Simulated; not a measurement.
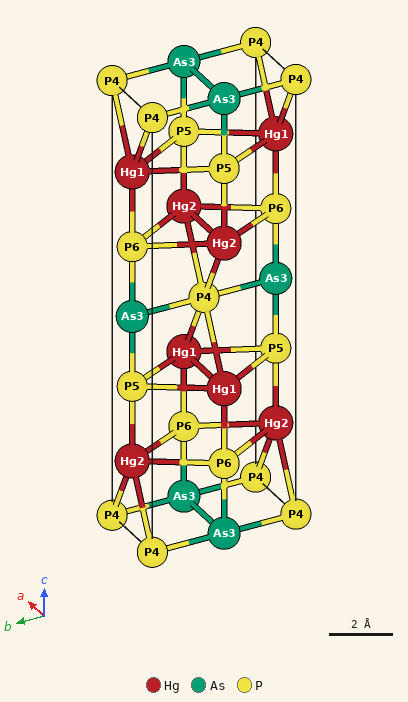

*The input geometry (ball-and-stick view of the cell 2 times as large as that of the calculation, set on its symmetry axes, seen at an oblique angle; atoms are numbered from 1 in the order of the input).*

Run report: Hg₂AsP₃, single-point calculation

- system: Hg₂AsP₃ (Immm, 6 atoms in the cell)
- method: DFT, r2SCAN+rVV10, plane waves, PAW, no spin polarisation

The structure was built on a prototype by a generator; it need not be a known phase. The geometry comes from this level: r2scan-rvv10. Figures and captions count atoms from 1; the log counts them from 0 in places.

Input:
```yaml
crystal:
  lattice:
    - [-1.3595746019, 2.6044532479, 7.995349375]
    - [1.3595746019, -2.6044532479, 7.995349375]
    - [1.3595746019, 2.6044532479, -7.995349375]
  atoms:
    - { symbol: Hg, position: [0.8325679111, 0.3325679111, 0.5] }
    - { symbol: Hg, position: [0.1674320889, 0.6674320889, 0.5] }
    - { symbol: As, position: [0.5, 0.0, 0.5] }
    - { symbol: P, position: [0.0, 0.0, 0.0] }
    - { symbol: P, position: [0.3394184409, 0.8394184409, 0.5] }
    - { symbol: P, position: [0.6605815591, 0.1605815591, 0.5] }
kpoints:
  mp_grid: { grid: [12, 12, 12] }
  band_path:
    path:
      - [0.0, 0.0, 0.0]
      - [0.5, 0.5, -0.5]
      - [0.2572288831, 0.7427711169, -0.2572288831]
      - [-0.2572288831, 0.2572288831, 0.2572288831]
      - [0.2765276176, -0.2765276176, 0.2765276176]
      - [0.7234723824, 0.2765276176, -0.2765276176]
      - [0.0, 0.5, 0.0]
      - [0.25, 0.25, 0.25]
      - [0.5, 0.0, 0.0]
    npoints: 1
hamiltonian:
  xc: r2scan
  dispersion: rvv10
scf:
  occupations: { method: fermi_dirac, width: 0.03 }
  n_extra_bands: 5
output:
  forces: true
  stress: true
  eigenvalues: true
  write_density: true
  write_potential: true
  elf: true
  volumetric_format: npy
```

Run on 2 threads of Intel Xeon @ 2.50GHz (Skylake/Cascade Lake), 32 GiB of memory available, shared host.

Command:
```bash
dft run input.yaml --threads 2 --pin off --max-ram 2211MiB --backend cpu --events-out ev --progress --plain --runs-dir out
```

The program's output:
```
basis.fft_grid_basis auto: the FFT boxes are laid along the combinations [[1, -1, 0], [0, 1, 0], [0, 1, 1]] of the cell's own vectors, 5.876, 8.518 and 2.719 Å long. The dense box has 48×72×24 points. Along the cell's own vectors, as sized, it would have 72×72×72, 4.50 times as many. Of the 8 symmetry operations that the crystal satisfies within crystal.symmetry.tolerance (time reversal apart; of a slab, those that keep its plane) the dense box along the cell's own vectors carries 8, and the one as laid loses 6 of those. basis.fft_grid_basis: typed keeps the cell's own vectors: state it where this run's energies or levels are differenced outside the engine with another run's, or held beside a run that keeps those vectors. Those combinations have planes normal to reciprocal vector 3, as the cell's own vectors have. Each planar average written beside output.write_density, output.write_potential has a row for each plane of the box: 24. The volumetric files lie along those combinations, not along the cell's own vectors: a cube or XSF file states them, and fields.json those of NumPy files.
scf.n_extra_bands = 5 over 35 filled bands (N_el = 70.0): the run solves 40 bands
Engine: dft, x86_64-unknown-linux-gnu
Pseudopotentials: kind: paw
Pseudopotential: Hg, paw, valence charge 20, recommended cutoff 500 eV (meta_gga), Hg.paw
Pseudopotential: As, paw, valence charge 15, recommended cutoff 500 eV (meta_gga), As.paw
Pseudopotential: P, paw, valence charge 5, recommended cutoff 500 eV (meta_gga), P.paw
Functional definition: r2SCAN+rVV10
  parameter k0 = 0.174
  parameter k1 = 0.065
  parameter a1 = 4.9479
  exchange = r2scan_x(k0 = k0, k1 = k1, a1 = a1)
  correlation = r2scan_c + rvv10(11.95, 0.0093)
Crystal: 6 atoms, lattice volume = 113.244 Å³
Basis set: ecut = 500 eV, 2865 PW (Γ), FFT grids on a1−a2, a2, a2+a3, exchange–correlation on 192×288×96 points (64 copies of the dense FFT grid, shifted against one another)
Bands: 40, of which v1, the nominal top of the filled ones, is band 35 counted from 1 (34 counted from 0)
Symmetry: 8 space group operations
Space group: Immm (ITA 71), of the structure as read, at distance tolerance 4.8e-5 Å
k-points: 280 of 1728
Non-local potential: Hg, projectors of the file, l = 0: 3, l = 1: 2, l = 2: 2, l = 3: 1
Non-local potential: As, projectors of the file, l = 0: 2, l = 1: 2, l = 2: 3, l = 3: 1
Non-local potential: P, projectors of the file, l = 0: 2, l = 1: 2, l = 2: 2
PAW form: soft (Blöchl's): semilocal exchange-correlation on the pseudo side does not see the compensation charge
rVV10 density: all electrons in the spheres
PAW frozen core: Hg, regenerated for the run's functional (the file was generated under x = pbe(κ = 0.804, μ = 0.2195149727645171), c = pbe(β = 0.06672455060314922))
PAW frozen core: As, regenerated for the run's functional (the file was generated under x = pbe(κ = 0.804, μ = 0.2195149727645171), c = pbe(β = 0.06672455060314922))
PAW frozen core: P, regenerated for the run's functional (the file was generated under x = pbe(κ = 0.804, μ = 0.2195149727645171), c = pbe(β = 0.06672455060314922))
PAW one-centre angular grid: Hg, 590 points (default); XC on 160 Gauss nodes
PAW one-centre angular grid: As, 590 points (default); XC on 160 Gauss nodes
PAW one-centre angular grid: P, 302 points (default); XC on 160 Gauss nodes
Initial density: superposition of atomic densities (neutral atoms: chi_scale 0, normalization atom), corrected by the library's trained network
Initial wavefunctions: pseudopotential atomic-orbital guess
Functional: x = r2scan, c = r2scan + rvv10(b = 11.95, C = 0.0093); τ floored in thin density (d = 2e-4 eV/Å³)
SCF iter   1: F=—  HF=-34785.835063 eV  |F-HF|=—  |Δ(HF+E_count)|=         —  Δρ=7.14e-3  dr2=6.30e-2  dr2_τ=2.41e-2  ethr=1.77e-3  ⟨swp⟩=7.7  Hψ=44549  notcnv=0
preconditioner: auto → Kerker (q_TF=auto, 2.518 Å⁻¹)  [metal: Δε(μ)=0.001 eV  Ē_g=8.982 eV  σ=0.030 eV  W_gap=0.01  n_scr=24 (ndim 8)  ℏωp=23.1 eV  f_vac=0.000  D(μ)=2.68/eV (n_scr^D=12)]
SCF iter   2: F=—  HF=-34785.870055 eV  |F-HF|=—  |Δ(HF+E_count)|=   3.50e-2  Δρ=3.68e-3  dr2=1.41e-2  dr2_τ=1.50e-3  ethr=9.00e-5  ⟨swp⟩=2.9  Hψ=21546  notcnv=0  defer=141
SCF iter   3: F=—  HF=-34785.870457 eV  |F-HF|=—  |Δ(HF+E_count)|=   4.02e-4  Δρ=1.24e-3  dr2=1.48e-3  dr2_τ=6.49e-5  ethr=2.01e-5  ⟨swp⟩=2.0  Hψ=16689  notcnv=0  defer=141
SCF iter   4: F=—  HF=-34785.870746 eV  |F-HF|=—  |Δ(HF+E_count)|=   2.89e-4  Δρ=3.03e-4  dr2=1.87e-4  dr2_τ=8.73e-6  ethr=2.12e-6  ⟨swp⟩=2.0  Hψ=18505  notcnv=0  defer=141
SCF iter   5: F=—  HF=-34785.870728 eV  |F-HF|=—  |Δ(HF+E_count)|=   1.85e-5  Δρ=1.47e-4  dr2=3.56e-5  dr2_τ=6.58e-7  ethr=2.68e-7  ⟨swp⟩=2.0  Hψ=18513  notcnv=0  defer=141
SCF iter   6: F=—  HF=-34785.870720 eV  |F-HF|=—  |Δ(HF+E_count)|=   7.42e-6  Δρ=3.75e-5  dr2=2.65e-6  dr2_τ=2.94e-7  ethr=5.09e-8  ⟨swp⟩=2.0  Hψ=18738  notcnv=0  defer=141
SCF iter   7: F=—  HF=-34785.870720 eV  |F-HF|=—  |Δ(HF+E_count)|=   3.11e-7  Δρ=1.11e-5  dr2=5.57e-7  dr2_τ=8.83e-9  ethr=3.79e-9  ⟨swp⟩=2.1  Hψ=18702  notcnv=0  defer=141
SCF iter   8: F=-34785.870720 eV  HF=-34785.870720 eV  |F-HF|=2.49e-8  |Δ(HF+E_count)|=   1.04e-8  Δρ=3.72e-6  dr2=4.65e-8  dr2_τ=1.39e-9  ethr=1.43e-10  ⟨swp⟩=11.8  Hψ=86357  notcnv=0
SCF 1 converged in 8 iterations: F = -34785.870720 eV  dr2 = 4.65e-8
  greatest PAW one-centre occupation: 1.001 electrons in one spin orbital (limit 2), on the Hg atom at site 1 (counted from 0), in its partial waves of l = 0
NSCF: frozen V_eff on 9 k-points
SCF converged after 8 iterations
Free energy (F): -34785.870720 eV
Harris-Foulkes:  -34785.870720 eV  (|F-HF|=2.49e-8)
Internal energy: -34785.862508 eV  (E = F + TS)
E sigma→0 (E₀):  -34785.866614 eV
Entropy (-TS):   -0.008212 eV (-1.369 meV/atom)
Fermi energy:    12.346180 eV
--- Per-component energies (eV) ---
  E_band       = -1061.635708
  E_kinetic    = 1514.698515
  E_local      = -7947.714096  (includes V_loc(G=0)·N_el)
  E_nonlocal   = -422.791555
  E_hartree    = 3659.293938
  E_xc         = -654.680660
  E_vxc        = -855.612843  (∫ρ·V_xc dr)
  E_paw        = -23516.469138  (= ΣΔE_a)
  E_vpaw       = -722.117249  (= ΣTr[D̂ρ^β])
  E_aug_tail   = 0.000688  (compensation charges beyond the density's cutoff)
  E_vtau       = 53.313661  (kinetic-family band-sum trace: ∫τ·v_τ [+ j·A + Jᵃ·Aᵃ] dr)
  E_ewald      = -7416.172410
  E_core_change = -2.027790  (= ΣΔE_core)
  E_smearing   = -0.008212  (= −TS)
  E_closure    = -0.000000  (closes the sum)
  Σ components = -34785.870720   (vs F -34785.870720, Δ=0.00e0)
--- Forces (eV/Å), atoms counted from 1 ---
  atom   1  Hg     0.00000000     0.00000000    -0.01796826
  atom   2  Hg     0.00000000     0.00000000     0.01796826
  atom   3  As     0.00000000     0.00000000     0.00000000
  atom   4  P      0.00000000     0.00000000    -0.00000000
  atom   5  P      0.00000000     0.00000000    -0.13175557
  atom   6  P      0.00000000     0.00000000     0.13175557
  max |Σ_I F_I| component: 0.00e0 eV/Å
--- Stress (GPa, compression-positive) ---
       -0.451236       0.000000       0.000000
        0.000000       0.558429       0.000000
        0.000000       0.000000       0.540658
  P = ⅓ Tr σ = 0.2160 GPa (2.160 kbar)
--- Band table (eV; the first three rows and the last of 280) ---
  k-point 0: bands = ["-105.4032", "-105.4032", "-53.2260", "-53.2258", "-53.2113", "-53.2106", "-53.2064", "-53.2056", "-24.7507", "-24.7188", "-24.7082", "-24.6827", "-24.6808", "-2.6507", "-0.3601", "-0.0419", "1.6302", "2.6277", "2.7799", "4.1603", "4.4527", "4.5151", "4.8434", "5.5450", "5.5681", "5.5864", "5.6046", "6.1056", "7.0569", "7.5543", "8.2203", "8.4306", "9.3567", "10.6249", "10.7681", "16.3120", "16.8345", "17.0060", "17.1084", "17.6173"]
  k-point 1: bands = ["-105.4027", "-105.4027", "-53.2377", "-53.2376", "-53.2103", "-53.2096", "-53.2054", "-53.2047", "-24.7442", "-24.7185", "-24.7080", "-24.6848", "-24.6829", "-2.4873", "-0.2130", "0.1161", "1.6284", "2.8377", "2.9621", "4.1933", "4.4969", "4.5580", "4.8287", "5.3082", "5.3656", "5.4369", "5.4788", "6.4093", "6.5998", "8.0595", "8.4036", "8.6106", "9.7373", "10.7599", "11.1820", "14.8969", "15.8918", "16.4483", "16.8902", "17.2359"]
  k-point 2: bands = ["-105.4014", "-105.4014", "-53.2699", "-53.2698", "-53.2075", "-53.2069", "-53.2026", "-53.2020", "-24.7266", "-24.7178", "-24.7075", "-24.6904", "-24.6885", "-2.0061", "0.2051", "0.5559", "1.6916", "3.4380", "3.5079", "4.2923", "4.5297", "4.5316", "4.7837", "4.8104", "5.0540", "5.1602", "5.2087", "6.3587", "7.2590", "7.9508", "8.6865", "9.9187", "10.4109", "11.1498", "12.1136", "12.7736", "13.8941", "14.3244", "16.0552", "16.9877"]
  k-point 279: bands = ["-105.4032", "-105.4032", "-53.2260", "-53.2258", "-53.2113", "-53.2106", "-53.2064", "-53.2056", "-24.7507", "-24.7188", "-24.7082", "-24.6827", "-24.6808", "-2.5475", "-0.9269", "0.2305", "1.9706", "2.6978", "2.7859", "4.3169", "4.3725", "4.7936", "5.4697", "5.5451", "5.5636", "5.5863", "5.6092", "5.7176", "5.8016", "7.4795", "7.7332", "8.3167", "8.7755", "12.2732", "12.6713", "14.9820", "16.1824", "17.0624", "17.4162", "17.5035"]
```

File rho_z.tsv:
```
# z_ang	rho[e/angstrom^3]
# format = dft-planar-average/11
# lattice	-1.359574602	2.604453248	7.995349375
# lattice	1.359574602	-2.604453248	7.995349375
# lattice	1.359574602	2.604453248	-7.995349375
# sites	6
# site	80	0.000000000	2.604453248	5.317993280
# site	80	1.359574602	-0.000000000	2.677356095
# site	33	0.000000000	2.604453248	0.000000000
# site	15	0.000000000	0.000000000	0.000000000
# site	15	1.359574602	0.000000000	5.427538039
# site	15	-0.000000000	2.604453248	2.567811336
0.000000	2.085627e-1
0.354919	2.140808e-1
0.709838	2.307760e-1
1.064757	2.612421e-1
1.419676	3.117022e-1
1.774594	3.882828e-1
2.129513	4.941250e-1
2.484432	6.295485e-1
2.839351	7.907067e-1
3.194270	9.655102e-1
3.549189	1.129933e0
3.904108	1.250126e0
4.259027	1.294532e0
4.613946	1.250126e0
4.968864	1.129933e0
5.323783	9.655102e-1
5.678702	7.907067e-1
6.033621	6.295485e-1
6.388540	4.941250e-1
6.743459	3.882828e-1
7.098378	3.117022e-1
7.453297	2.612421e-1
7.808215	2.307760e-1
8.163134	2.140808e-1
```

File v_z.tsv:
```
# z_ang	v_es[eV]	v_tot[eV]
# format = dft-planar-average/11
# xc	r2scan
# density_cutoff_ev	2500
# datasets	Hg=:simpson_from_first_knot:soft:shift=0	As=:simpson_from_first_knot:soft:shift=0	P=:simpson_from_first_knot:soft:shift=0
# lattice	-1.359574602	2.604453248	7.995349375
# lattice	1.359574602	-2.604453248	7.995349375
# lattice	1.359574602	2.604453248	-7.995349375
# sites	6
# site	80	0.000000000	2.604453248	5.317993280
# site	80	1.359574602	-0.000000000	2.677356095
# site	33	0.000000000	2.604453248	0.000000000
# site	15	0.000000000	0.000000000	0.000000000
# site	15	1.359574602	0.000000000	5.427538039
# site	15	-0.000000000	2.604453248	2.567811336
0.000000	1.054830e1	7.772101e-1
0.354919	1.045987e1	6.325675e-1
0.709838	1.015556e1	1.545130e-1
1.064757	9.563779e0	-7.605756e-1
1.419676	8.663342e0	-2.116976e0
1.774594	7.521948e0	-3.746345e0
2.129513	6.267804e0	-5.471477e0
2.484432	5.036273e0	-7.153429e0
2.839351	3.936370e0	-8.644989e0
3.194270	3.043794e0	-9.847248e0
3.549189	2.403980e0	-1.072312e1
3.904108	2.029458e0	-1.125616e1
4.259027	1.907564e0	-1.143574e1
4.613946	2.029458e0	-1.125616e1
4.968864	2.403980e0	-1.072312e1
5.323783	3.043794e0	-9.847248e0
5.678702	3.936370e0	-8.644989e0
6.033621	5.036273e0	-7.153429e0
6.388540	6.267804e0	-5.471477e0
6.743459	7.521948e0	-3.746345e0
7.098378	8.663342e0	-2.116976e0
7.453297	9.563779e0	-7.605756e-1
7.808215	1.015556e1	1.545130e-1
8.163134	1.045987e1	6.325675e-1
```

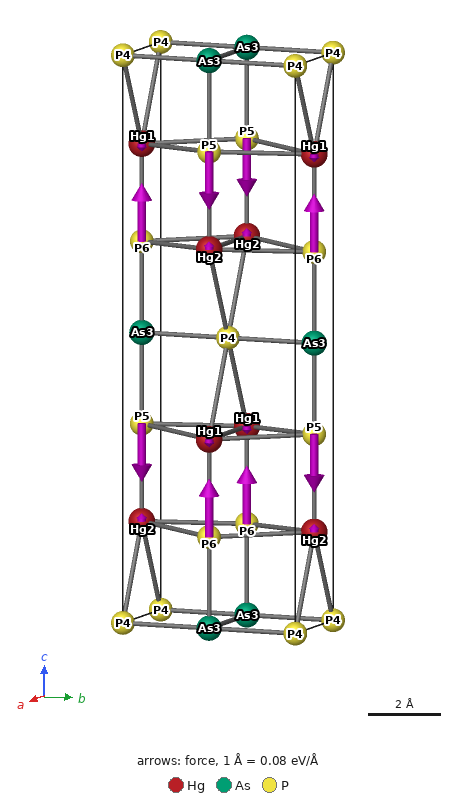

*Forces on the atoms as pink arrows (ball-and-stick view of the cell 2 times as large as that of the calculation, set on its symmetry axes, seen slightly off an axis; atoms are numbered from 1 in the order of the input).*

The largest act on P5, P6 (0.13 eV/Å). The geometry is not a stationary point of this energy.

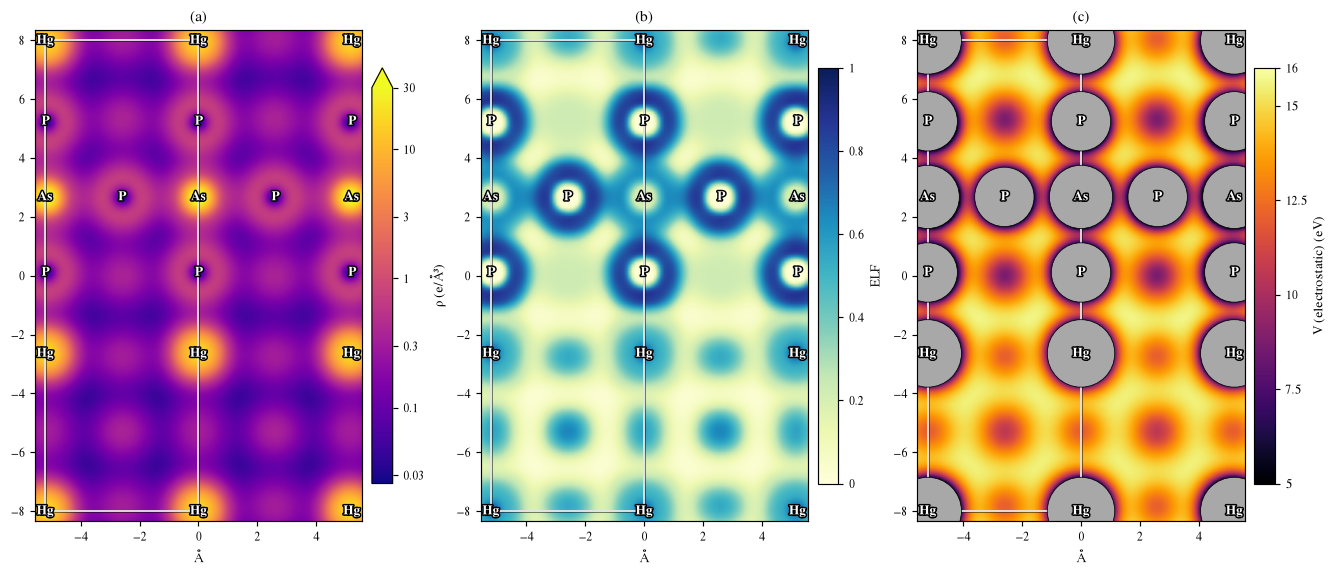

*(a) valence charge density (pseudo); (b) electron localisation function; (c) electrostatic potential energy of an electron on the (100) plane of the conventional cell. Grey discs, where drawn, cover atomic cores.*

Atoms in the plane: Hg, As and P. Hg–P (2.75 Å): ρ at the midpoint is about 0.34 e/Å³; the ELF peaks at about 0.90 in the valence shell of P, 0.8 Å from its nucleus, and drops to about 0.25 between the two atoms. Away from the nuclei the density in this plane falls to 0.05 e/Å³ at its lowest. The strong features right at Hg lie inside the PAW spheres (semicore, d or f shells) and say nothing about bonding. Outside the cores the potential energy rises away from the atoms and is highest about 2.1 Å from the nearest atoms; outside the discs it spans about 10 eV, and its zero is arbitrary. In a PAW calculation such maps are meaningful between the atoms, not at the nuclei.

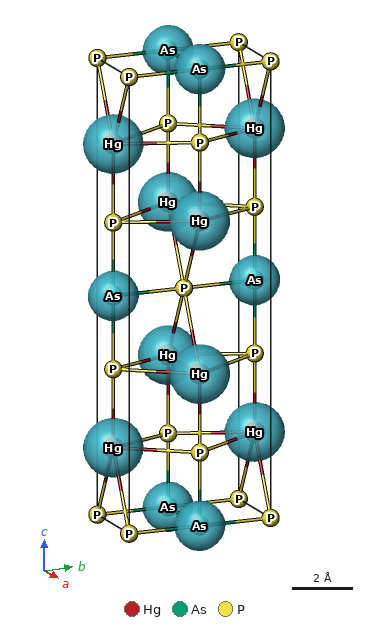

*Isosurface of the valence charge density (pseudo) at 0.8 e/Å³ (cyan), seen slightly off an axis. Sticks mark near contacts. The outline is the cell set on symmetry axes.*

At this value the density breaks into separate islands; it holds about 60 % of the electrons treated as valence (semicore included). It is pinched off along the As–P (2.57 Å), Hg–Hg (2.72 Å), As–As (2.72 Å) and Hg–P (2.75 Å) contacts. On the grid the lowest density along these lines, outside the cores, is 0.44 e/Å³ (As–P, 2.57 Å), 0.36 e/Å³ (Hg–Hg, 2.72 Å), 0.36 e/Å³ (As–As, 2.72 Å) and 0.33 e/Å³ (Hg–P, 2.75 Å).

Summary:

- outcome: converged
- space group (tolerance 0.01 Å): Immm (71)
- electrons treated: 70
- free energy: −34785.8707 eV
- Fermi energy: 12.346 eV
- band gap: none (metallic)
- pressure: 0.22 GPa
- largest force (length of the vector): 0.132 eV/Å
- wall time: 2.1 min (CPU time 4.1 min)
- peak memory: 1.6 GiB

Remarks:

Spin–orbit coupling is left out, which matters for Hg.
